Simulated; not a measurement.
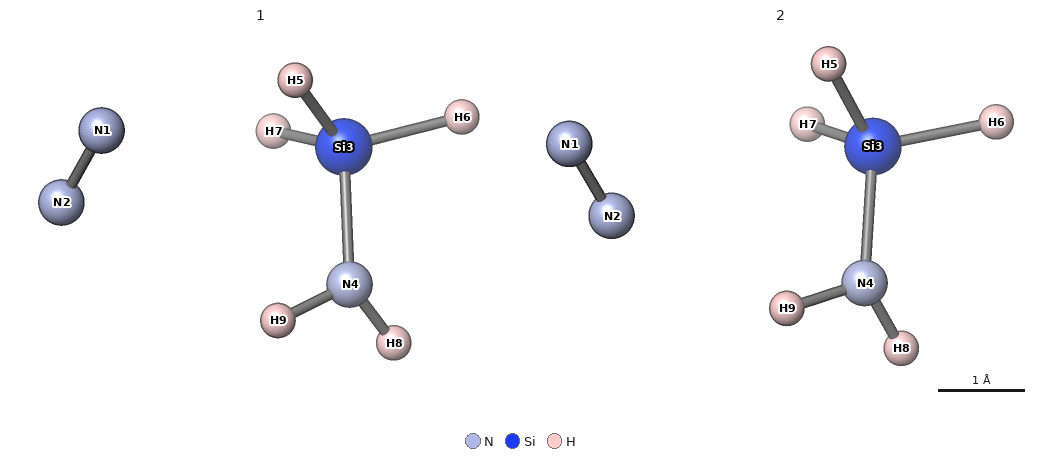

Two geometries of SiN3H5 (coarse preliminary run), drawn at one scale. One is the start of a relaxation, the other its converged end. The picture is a ball-and-stick view, seen at a tilt.

The calculation used RKS PBE-D4/def2-SVP. (force threshold 0.03 eV/Å; at most 250 steps)

**Which one is relaxed?**

Structure 2 is the relaxed one. The atom that moves furthest after the best rigid fit is N1 (0.66 Å). Largest moves by element: N 0.66 Å, H 0.28 Å, Si 0.13 Å. Some distances before and after: Si3–H7 1.472 → 1.516 Å, Si3–H5 1.463 → 1.505 Å, Si3–N4 1.723 → 1.746 Å, N4–H8 1.007 → 1.024 Å. Bond angles that change, for instance: H5–Si3–H6 113.2° → 110.0°, N4–Si3–H5 105.0° → 107.7°, H6–Si3–H7 109.6° → 107.0°. Over 7 accepted moves (10 points after the start) the energy falls by 15.1 kJ/mol. The largest force component goes from 1.9 to 0.021 eV/Å. The line search rejected the trial steps at points 2, 8, 9 of the run, counted from 0. The forces were under the threshold at step 7 (counted from 0), but the run went on from there.

Limits of the set-up: the start holds two separate molecules, 2.6 Å apart at their closest, whose relative position is a soft coordinate.

Run time: the run behind this (9 atoms in its input) took 7.5 s on 4 threads of Arm Neoverse V1. Command: `dft run in.yaml --threads 4 --pin off --events-out ev --progress --plain --max-ram 9574MiB`. The host was shared, and the program was a development build.
